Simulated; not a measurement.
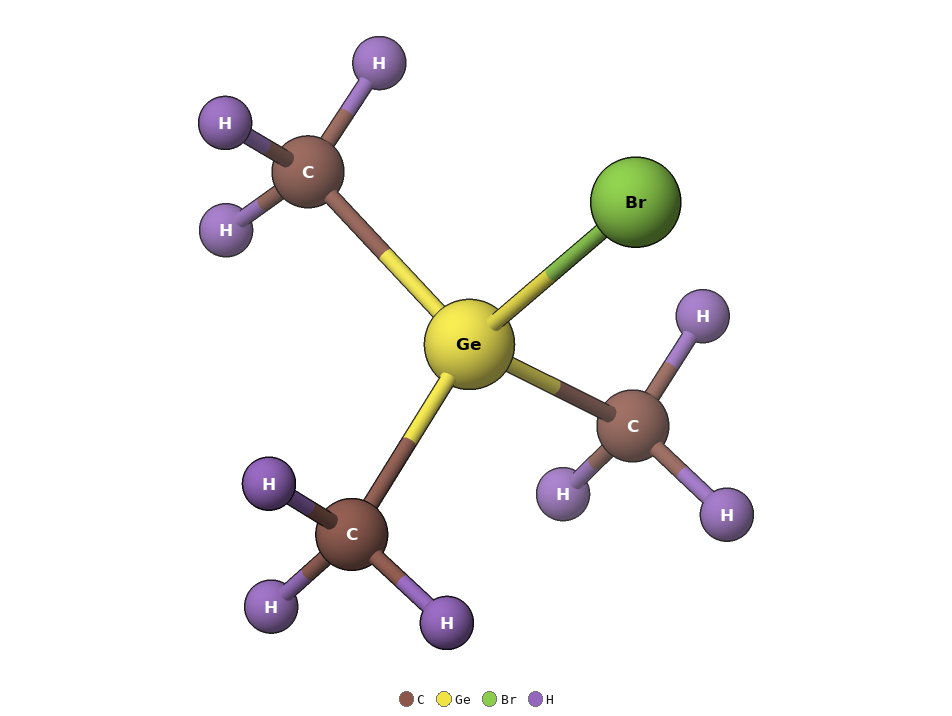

The structure as it stands in the input.

The calculation was set up as follows.

```yaml
crystal:
  periodic: [false, false, false]
  atoms:
    - {symbol: C, position_ang: [-1.762756, 0.645234, -0.007202]}
    - {symbol: Ge, position_ang: [0.137205, 0.270975, -0.199142]}
    - {symbol: C, position_ang: [1.082166, 0.318062, 1.501322]}
    - {symbol: C, position_ang: [0.478006, -1.364646, -1.196813]}
    - {symbol: Br, position_ang: [1.019282, 2.015199, -1.484467]}
    - {symbol: H, position_ang: [-1.908536, 1.603844, 0.491315]}
    - {symbol: H, position_ang: [-2.238151, -0.138532, 0.587242]}
    - {symbol: H, position_ang: [-2.239167, 0.683028, -0.987157]}
    - {symbol: H, position_ang: [0.924856, 1.278803, 1.992173]}
    - {symbol: H, position_ang: [2.151283, 0.176402, 1.341253]}
    - {symbol: H, position_ang: [0.713747, -0.477046, 2.153798]}
    - {symbol: H, position_ang: [0.089737, -2.224349, -0.645623]}
    - {symbol: H, position_ang: [1.549737, -1.496609, -1.347414]}
    - {symbol: H, position_ang: [-0.010508, -1.319665, -2.170486]}
basis:
  gaussian: {orbitals: "6-31G*"}
hamiltonian: {xc: {name: BLYP}}
md: {timestep: 2 fs, n_steps: 30, ensemble: nvt_nose_hoover, temperature: 300, initial_velocities: maxwell_boltzmann, seed: 786}
```

Command:

```sh
dft run in.yaml --threads 2 --pin off --events-out ev --progress --plain --max-ram 32768MiB --backend cpu
```

What the program printed (its end):

```
mean field -129808.13018635 eV, -4770.3607972376 hartree, gradient 2.6e-5 eV, S^2 0.000000; 1 other end points of the search recorded, 0 dependent functions left out
the calculation of the forces begins
reference -129808.13052676 eV, -4770.3608097476 hartree; 47, 47 occupied and 86, 86 virtual orbitals, 1618 factors
md step    30: t =    60.00 fs  T =   121.8 K  F+E_penalty+E_count = -129808.13018635 eV  E_kin = 0.188958 eV  conserved = -129807.97181819 eV  (30 SCF iters)
Total energy: -129808.13052676 eV, -4770.3608097476 hartree
Atom 0 at    -1.782570     0.647312     0.080446 Å, force    -0.942721     0.123215     1.338592 eV/Å
Atom 1 at     0.123098     0.249623    -0.117393 Å, force     0.583263     0.522237    -0.574021 eV/Å
Atom 2 at     0.947116     0.066699     1.677858 Å, force    -0.858836    -0.760328    -0.744107 eV/Å
Atom 3 at     0.578860    -1.337594    -1.157841 Å, force     0.132942    -0.559815    -0.047568 eV/Å
Atom 4 at     1.046252     2.079792    -1.613707 Å, force    -0.279169    -0.534498     0.719541 eV/Å
Atom 5 at    -1.971452     0.968733     1.173765 Å, force     0.172264    -0.370672    -1.383895 eV/Å
Atom 6 at    -2.469011    -0.204572    -0.156732 Å, force     0.461087     0.351430     0.070155 eV/Å
Atom 7 at    -2.014115     1.490517    -0.573733 Å, force    -0.219993     0.166390    -0.101335 eV/Å
Atom 8 at     0.420720     0.725346     2.365561 Å, force     0.486614     0.497865     0.355648 eV/Å
Atom 9 at     2.026962     0.135591     1.561924 Å, force     0.262807     0.194227     0.578119 eV/Å
Atom 10 at     0.622907    -0.971796     1.933951 Å, force     0.434121     0.263796     0.021831 eV/Å
Atom 11 at     0.320239    -2.236406    -0.568783 Å, force     0.304317    -0.005577     0.041659 eV/Å
Atom 12 at     1.617092    -1.356289    -1.516344 Å, force     0.208132    -0.015423     0.461296 eV/Å
Atom 13 at     0.001806    -1.399019    -2.062275 Å, force    -0.744828     0.127153    -0.735917 eV/Å
Dipole moment:    -0.323434    -0.605292     0.462478 e Å
```

The calculation finished and met its thresholds.

Time and hardware: the calculation behind this (14 atoms in its input) needed 80 s of wall time on 2 threads of AMD EPYC 7R13. The host was shared, and the program was a development build.
